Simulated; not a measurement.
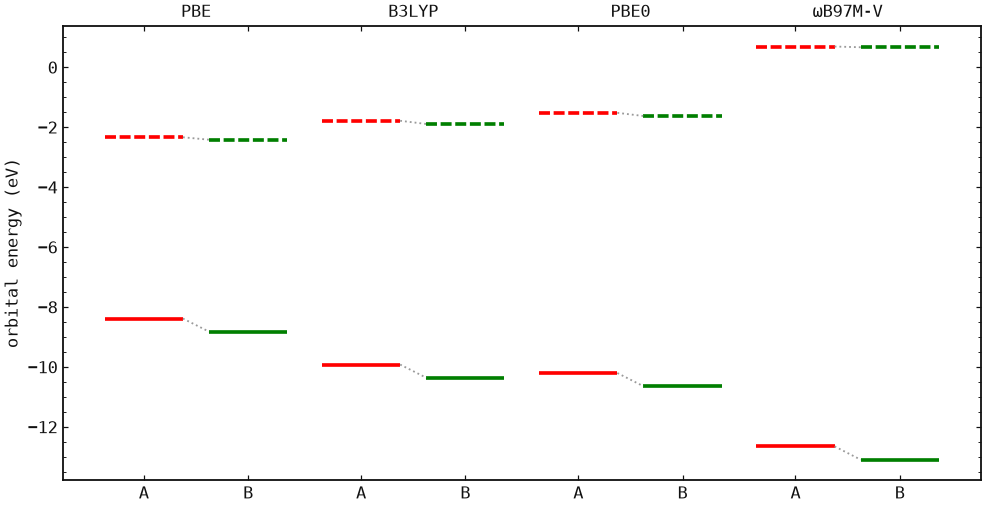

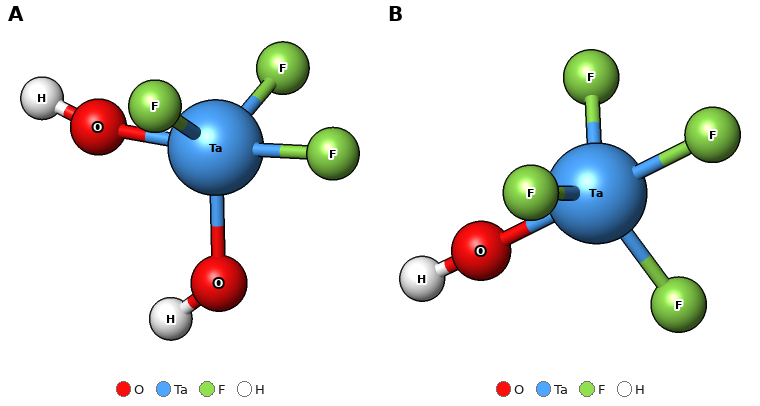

One change: A, TaH₂O₂F₃ (SMILES [OH][Ta]([OH])([F])([F])[F]), becomes B, TaHOF₄ (SMILES [OH][Ta]([F])([F])([F])[F]). OH on Ta is replaced by F. HOMO (solid) and LUMO (dashed) computed in def2-TZVPP at PBE0-D4/def2-TZVP geometries, both minima by their frequencies, gas phase. Empty levels above zero depend strongly on the basis.

What does the change do to HOMO and LUMO?

PBE: the HOMO falls by 0.44 eV, the LUMO falls by 0.08 eV, and the separation goes from 6.05 to 6.40 eV. B3LYP: the HOMO falls by 0.44 eV, the LUMO falls by 0.11 eV, and the separation goes from 8.14 to 8.47 eV. PBE0: the HOMO falls by 0.44 eV, the LUMO falls by 0.11 eV, and the separation goes from 8.68 to 9.02 eV. ωB97M-V: the HOMO falls by 0.44 eV, the LUMO falls by 0.02 eV, and the separation goes from 13.34 to 13.76 eV.

Do the functionals agree on the effect?

They agree on the direction for both levels; the HOMO shift lies between −0.44 and −0.44 eV and the LUMO shift between −0.11 and −0.02 eV, while the separations themselves differ by up to 7.4 eV between functionals.

Known limits of this run: core potentials past krypton; spin-orbit coupling is left out, and with Ta it can shift these values.
